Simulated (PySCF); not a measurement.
# Run report: C2H8GaNO2, geometry relaxation

System: C2H8GaNO2, SMILES C[N](C)[Ga]([OH])[OH].
Method: PBE0-D3(BJ)/def2-SVP geometry optimisation, gas phase (PySCF 2.14.0).

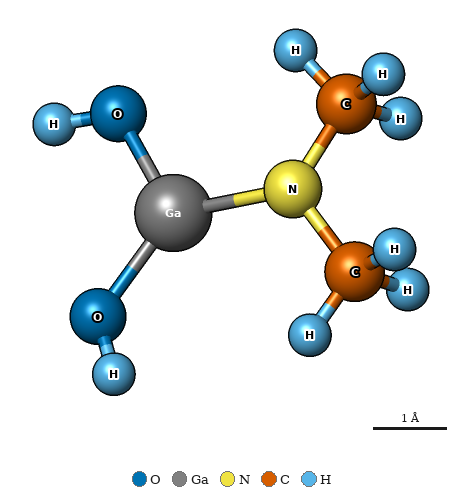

Fig. 1: The input geometry (ball-and-stick view, seen at a tilt). Sticks mark near contacts. Bond lengths as drawn: C–H 1.08 to 1.10 Å, C–N 1.43 to 1.46 Å, Ga–N 1.91 Å, Ga–O 1.75 to 1.76 Å and H–O 0.94 to 0.95 Å.

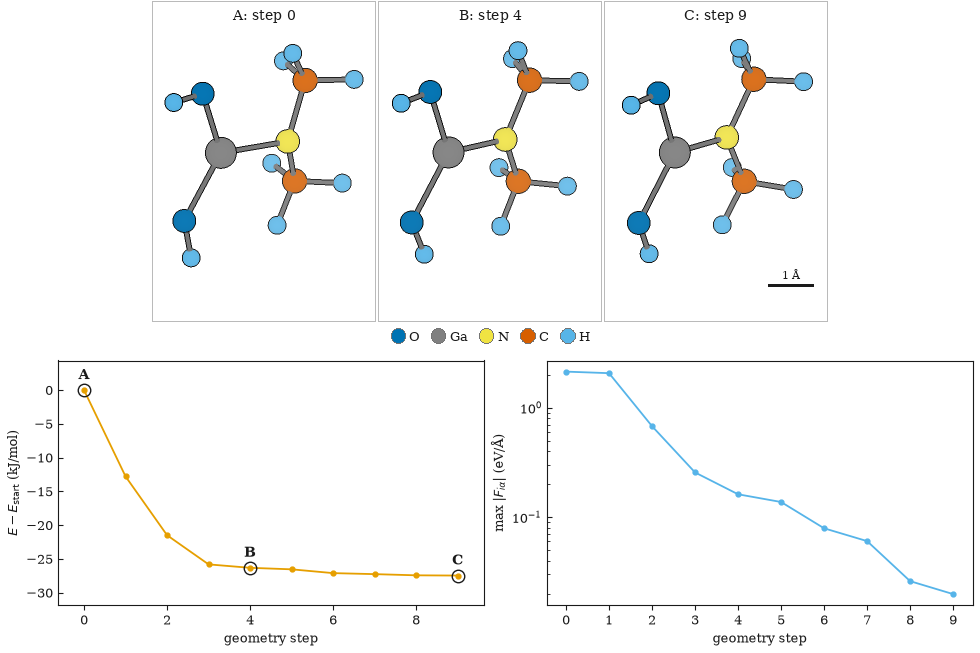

Fig. 2: Frames of the relaxation (ball-and-stick view, seen at a tilt) above the curves, on which the letters mark them (steps are counted from 0).

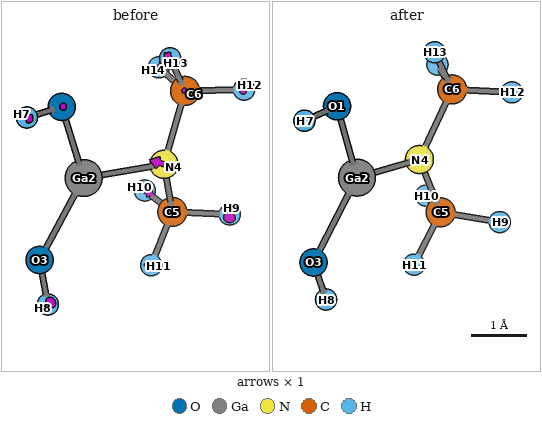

Fig. 3: Before (left) and after (right) the relaxation, at one scale (ball-and-stick view, seen at a tilt). The pink arrows give the displacements, at true length. The largest move after the best rigid fit is that of N4, 0.33 Å. Largest moves by element: N 0.33 Å, H 0.30 Å, O 0.14 Å, C 0.09 Å, Ga 0.08 Å. Among the contacts that change: Ga2–N4 1.907 → 1.811 Å, C5–H9 1.083 → 1.109 Å, N4–C5 1.461 → 1.436 Å, O1–Ga2 1.754 → 1.778 Å. Among the angles that change: Ga2–O3–H8 125.5° → 114.8°, N4–C5–H9 106.2° → 112.1°, Ga2–N4–C6 116.3° → 121.5°. After 9 geometry steps the energy has fallen by 27.4 kJ/mol. The largest force component goes from 2.1 to 0.02 eV/Å. (Atoms are counted from 1 in the order of the input.)

The input that produced these results follows, with the program's output.

The input
```
{"job": {"xc": "PBE0", "basis": "def2-SVP", "d3": "d3bj", "grid": 2, "kind": "geom", "shake": 0.01}, "charge": 0, "multiplicity": 1}
O     -0.738877    -0.709881     2.509060
Ga    -0.832755    -0.813872     0.761113
O     -1.966310    -2.023698     0.170182
N      0.511870     0.090278    -0.243702
C      0.282816     0.350315    -1.663011
C      1.209528     1.145607     0.432624
H     -1.323018    -1.279247     2.991215
H     -2.091049    -2.261863    -0.733338
H      1.261421     0.379029    -2.127205
H     -0.209491     1.318209    -1.831733
H     -0.320721    -0.442306    -2.092515
H      2.245357     1.161524     0.060613
H      1.211821     0.936298     1.493368
H      0.752931     2.134998     0.287736
```

The first line tells a small driver script what to run in PySCF; the rest is the geometry in Å.

Launch command:
```bash
OMP_NUM_THREADS=1 python <driver script> task.json out
```

Log
```
step   0  E = -2210.10541471  max force = 0.041631
step   1  E = -2210.11028088  max force = 0.040295
step   2  E = -2210.11359361  max force = 0.013198
step   3  E = -2210.11523793  max force = 0.004984
step   4  E = -2210.11543162  max force = 0.003148
step   5  E = -2210.11551716  max force = 0.002676
step   6  E = -2210.11573095  max force = 0.001539
step   7  E = -2210.11578797  max force = 0.001174
step   8  E = -2210.11585508  max force = 0.000506
step   9  E = -2210.11586845  max force = 0.000385
optimisation converged
```

Trajectory as extended XYZ (Å, eV, eV/Å), 10 frames, from step=0 to step=9
```
14
Properties=species:S:1:pos:R:3:forces:R:3 step=0 energy=-60140.03158
O    -0.7389   -0.7099    2.5091    0.5756   0.6814   0.2715
Ga   -0.8328   -0.8139    0.7611    1.4285   0.5724  -1.2628
O    -1.9663   -2.0237    0.1702   -0.3479  -0.1112   0.8352
N     0.5119    0.0903   -0.2437   -2.1408  -0.7259   0.3279
C     0.2828    0.3503   -1.6630    0.2737  -0.0341   1.5505
C     1.2095    1.1456    0.4326    0.0879  -0.4176  -0.4680
H    -1.3230   -1.2792    2.9912   -0.5133  -0.4900   0.3220
H    -2.0911   -2.2619   -0.7333    0.0412  -0.0651  -0.9562
H     1.2614    0.3790   -2.1272    0.5076   0.0191  -0.7486
H    -0.2095    1.3182   -1.8317   -0.1730   0.2480  -0.1867
H    -0.3207   -0.4423   -2.0925   -0.2024  -0.3463  -0.3708
H     2.2454    1.1615    0.0606    0.2660   0.3179   0.1006
H     1.2118    0.9363    1.4934    0.2234  -0.0054   0.6898
H     0.7529    2.1350    0.2877   -0.0264   0.3569  -0.1044
14
Properties=species:S:1:pos:R:3:forces:R:3 step=1 energy=-60140.16400
O    -0.5118   -0.7407    2.5604   -0.1135  -0.1077  -0.2166
Ga   -0.6623   -0.8756    0.7809   -1.5664  -1.7852   1.7186
O    -1.8001   -2.1200    0.1827    0.0294   0.0629  -0.0601
N     0.3201    0.1340   -0.2082    1.6313   2.0720  -1.5599
C     0.1433    0.3495   -1.6196   -0.0179  -0.1256  -0.1865
C     1.1178    1.1740    0.4081    0.0134  -0.0018   0.1938
H    -1.0956   -1.3666    3.0045    0.0804   0.0641   0.0062
H    -1.8316   -2.1902   -0.7774   -0.0106  -0.0131   0.0807
H     1.1172    0.4050   -2.1485   -0.0682  -0.0450   0.0702
H    -0.3922    1.2980   -1.8422    0.0294  -0.0780   0.0200
H    -0.4290   -0.4728   -2.0824    0.0125   0.0567   0.0300
H     2.1402    1.2220   -0.0163   -0.0691  -0.0604  -0.0415
H     1.2163    0.9913    1.4896    0.0075   0.0178  -0.0265
H     0.6630    2.1794    0.2833    0.0418  -0.0569  -0.0283
14
Properties=species:S:1:pos:R:3:forces:R:3 step=2 energy=-60140.25414
O    -0.5686   -0.8186    2.6047    0.0341   0.0435  -0.1727
Ga   -0.7198   -0.9280    0.8308    0.6174   0.6212  -0.5709
O    -1.8504   -2.1716    0.2231    0.1051   0.1258  -0.0375
N     0.3398    0.1932   -0.2300   -0.5553  -0.4569   0.6787
C     0.1687    0.3782   -1.6477   -0.0753  -0.1487   0.1725
C     1.1467    1.2223    0.3906   -0.1757  -0.2131  -0.0046
H    -1.1358   -1.4569    3.0494    0.0071  -0.0067   0.0093
H    -1.8864   -2.2361   -0.7360   -0.0177  -0.0180  -0.0175
H     1.1449    0.4161   -2.1680    0.0261  -0.0177  -0.0067
H    -0.3641    1.3194   -1.8939   -0.0060   0.0234  -0.0338
H    -0.4029   -0.4517   -2.0930   -0.0118   0.0078   0.0049
H     2.1637    1.2447   -0.0445    0.0392   0.0049  -0.0058
H     1.2480    1.0435    1.4717   -0.0028  -0.0048  -0.0139
H     0.7112    2.2330    0.2576    0.0156   0.0392  -0.0020
14
Properties=species:S:1:pos:R:3:forces:R:3 step=3 energy=-60140.29889
O    -0.5371   -0.7874    2.5833   -0.0357  -0.0324  -0.0520
Ga   -0.7081   -0.9086    0.8160    0.2058   0.1420  -0.2051
O    -1.8311   -2.1392    0.1768    0.0214   0.0401  -0.0033
N     0.3269    0.1880   -0.2157   -0.2309  -0.0358   0.2563
C     0.1516    0.3557   -1.6322    0.0288  -0.0609   0.0440
C     1.1335    1.2113    0.4063   -0.0289  -0.0818  -0.0478
H    -1.0951   -1.4253    3.0400    0.0201   0.0102   0.0352
H    -1.8591   -2.1908   -0.7835   -0.0045  -0.0034   0.0108
H     1.1274    0.3809   -2.1551    0.0042  -0.0113  -0.0248
H    -0.3780    1.2954   -1.8928    0.0058   0.0080  -0.0115
H    -0.4247   -0.4780   -2.0640   -0.0112   0.0061   0.0055
H     2.1533    1.2287   -0.0245    0.0228   0.0138   0.0066
H     1.2298    1.0306    1.4872   -0.0082  -0.0061  -0.0080
H     0.7059    2.2260    0.2728    0.0105   0.0115  -0.0057
14
Properties=species:S:1:pos:R:3:forces:R:3 step=4 energy=-60140.30416
O    -0.5316   -0.7919    2.5771   -0.0265  -0.0187  -0.0129
Ga   -0.7055   -0.8971    0.8098    0.0066  -0.0952   0.0548
O    -1.8286   -2.1228    0.1656   -0.0109   0.0067  -0.0129
N     0.3168    0.1957   -0.2071   -0.0328   0.1619  -0.0064
C     0.1490    0.3459   -1.6258    0.0310  -0.0391  -0.0169
C     1.1301    1.2147    0.4083    0.0216  -0.0190  -0.0168
H    -1.0795   -1.4347    3.0389    0.0172   0.0140   0.0069
H    -1.8595   -2.1694   -0.7946   -0.0079  -0.0054   0.0020
H     1.1249    0.3537   -2.1502   -0.0007  -0.0132  -0.0007
H    -0.3714    1.2864   -1.9027    0.0105   0.0030   0.0030
H    -0.4352   -0.4881   -2.0460   -0.0124   0.0063  -0.0031
H     2.1530    1.2238   -0.0171    0.0008  -0.0049   0.0045
H     1.2200    1.0379    1.4902    0.0000   0.0059   0.0050
H     0.7126    2.2329    0.2683    0.0035  -0.0022  -0.0066
14
Properties=species:S:1:pos:R:3:forces:R:3 step=5 energy=-60140.30649
O    -0.5293   -0.7982    2.5774   -0.0126  -0.0066   0.0018
Ga   -0.7076   -0.8955    0.8108   -0.0074  -0.1013   0.0584
O    -1.8322   -2.1160    0.1596   -0.0103   0.0024  -0.0038
N     0.3084    0.2051   -0.2021   -0.0335   0.1376  -0.0353
C     0.1492    0.3405   -1.6233    0.0348  -0.0246  -0.0205
C     1.1289    1.2203    0.4079    0.0299  -0.0041  -0.0111
H    -1.0688   -1.4450    3.0429    0.0053   0.0056   0.0016
H    -1.8671   -2.1572   -0.8007   -0.0044  -0.0007   0.0020
H     1.1272    0.3311   -2.1437   -0.0005  -0.0111  -0.0010
H    -0.3596    1.2834   -1.9133    0.0113   0.0027   0.0052
H    -0.4429   -0.4913   -2.0370   -0.0109   0.0068   0.0012
H     2.1530    1.2183   -0.0150    0.0004  -0.0065   0.0045
H     1.2153    1.0504    1.4912   -0.0034   0.0043   0.0031
H     0.7207    2.2413    0.2599    0.0011  -0.0046  -0.0061
14
Properties=species:S:1:pos:R:3:forces:R:3 step=6 energy=-60140.31230
O    -0.5196   -0.8240    2.5822    0.0351   0.0334   0.0423
Ga   -0.7157   -0.8913    0.8183    0.0058  -0.0365   0.0209
O    -1.8500   -2.0934    0.1510   -0.0078  -0.0173   0.0143
N     0.2709    0.2447   -0.1872   -0.0588   0.0000  -0.0791
C     0.1541    0.3222   -1.6167    0.0148   0.0067  -0.0240
C     1.1233    1.2423    0.4009    0.0399   0.0258   0.0380
H    -1.0298   -1.4864    3.0570   -0.0288  -0.0161  -0.0189
H    -1.9054   -2.1136   -0.8087    0.0034   0.0111  -0.0038
H     1.1405    0.2356   -2.1149   -0.0001  -0.0053   0.0013
H    -0.2955    1.2775   -1.9584    0.0110   0.0015   0.0064
H    -0.4764   -0.4920   -2.0080   -0.0075   0.0056   0.0020
H     2.1524    1.1903   -0.0076   -0.0018  -0.0093   0.0046
H     1.1905    1.1025    1.4899   -0.0042   0.0079   0.0020
H     0.7559    2.2728    0.2169   -0.0011  -0.0076  -0.0060
14
Properties=species:S:1:pos:R:3:forces:R:3 step=7 energy=-60140.31386
O    -0.5138   -0.8256    2.5856    0.0375   0.0321   0.0389
Ga   -0.7167   -0.8896    0.8223    0.0102  -0.0073  -0.0024
O    -1.8543   -2.0904    0.1580   -0.0053  -0.0193   0.0137
N     0.2556    0.2570   -0.1869   -0.0497  -0.0264  -0.0604
C     0.1558    0.3180   -1.6187    0.0093   0.0140  -0.0048
C     1.1210    1.2461    0.3978    0.0270   0.0190   0.0285
H    -1.0201   -1.4914    3.0599   -0.0291  -0.0143  -0.0183
H    -1.9190   -2.1049   -0.8012    0.0041   0.0115  -0.0031
H     1.1442    0.1999   -2.1065   -0.0003  -0.0045  -0.0002
H    -0.2654    1.2806   -1.9752    0.0080   0.0006   0.0051
H    -0.4930   -0.4834   -2.0066   -0.0051   0.0041   0.0064
H     2.1523    1.1730   -0.0017    0.0007  -0.0066   0.0044
H     1.1775    1.1181    1.4889   -0.0082   0.0025  -0.0017
H     0.7711    2.2798    0.1991    0.0007  -0.0054  -0.0062
14
Properties=species:S:1:pos:R:3:forces:R:3 step=8 energy=-60140.31568
O    -0.5028   -0.8160    2.5920    0.0225   0.0129   0.0146
Ga   -0.7161   -0.8851    0.8290    0.0005   0.0154  -0.0260
O    -1.8564   -2.0917    0.1792   -0.0002  -0.0122   0.0074
N     0.2306    0.2738   -0.1917    0.0008  -0.0249  -0.0036
C     0.1569    0.3144   -1.6256   -0.0103   0.0091   0.0127
C     1.1183    1.2458    0.3913   -0.0021  -0.0004   0.0105
H    -1.0124   -1.4828    3.0621   -0.0161  -0.0017  -0.0067
H    -1.9362   -2.1003   -0.7790    0.0025   0.0065  -0.0009
H     1.1452    0.1420   -2.0978   -0.0002  -0.0034  -0.0032
H    -0.2123    1.2909   -1.9998    0.0017   0.0001  -0.0011
H    -0.5260   -0.4596   -2.0102   -0.0018   0.0000   0.0007
H     2.1541    1.1347    0.0124    0.0037  -0.0025   0.0029
H     1.1508    1.1367    1.4855   -0.0052   0.0013  -0.0012
H     0.8015    2.2845    0.1672    0.0043  -0.0003  -0.0061
14
Properties=species:S:1:pos:R:3:forces:R:3 step=9 energy=-60140.31604
O    -0.5008   -0.8060    2.5939    0.0068  -0.0006   0.0003
Ga   -0.7155   -0.8825    0.8307   -0.0042   0.0109  -0.0198
O    -1.8542   -2.0950    0.1882    0.0008  -0.0044   0.0035
N     0.2263    0.2755   -0.1947    0.0167  -0.0111   0.0164
C     0.1550    0.3142   -1.6286   -0.0094   0.0075   0.0125
C     1.1203    1.2418    0.3895   -0.0091  -0.0057  -0.0067
H    -1.0182   -1.4684    3.0622   -0.0055   0.0053   0.0012
H    -1.9358   -2.1044   -0.7699    0.0002   0.0021  -0.0001
H     1.1408    0.1270   -2.1005    0.0002  -0.0025  -0.0025
H    -0.1998    1.2956   -2.0038    0.0000  -0.0001  -0.0020
H    -0.5393   -0.4500   -2.0124   -0.0001  -0.0007   0.0007
H     2.1578    1.1187    0.0190    0.0034  -0.0015   0.0024
H     1.1434    1.1388    1.4845   -0.0039   0.0001  -0.0015
H     0.8149    2.2819    0.1568    0.0041   0.0007  -0.0045
```

Key numbers

- outcome: converged
- total energy: −2210.115868 hartree
- dipole moment: 1.73 D
- point group: Cs
- hardware: 1 CPU thread, shared host
- wall time: 3.6 min
- peak memory: 0.74 GiB

Hardware used: one thread of Arm Neoverse N1. The machine was shared with other jobs.
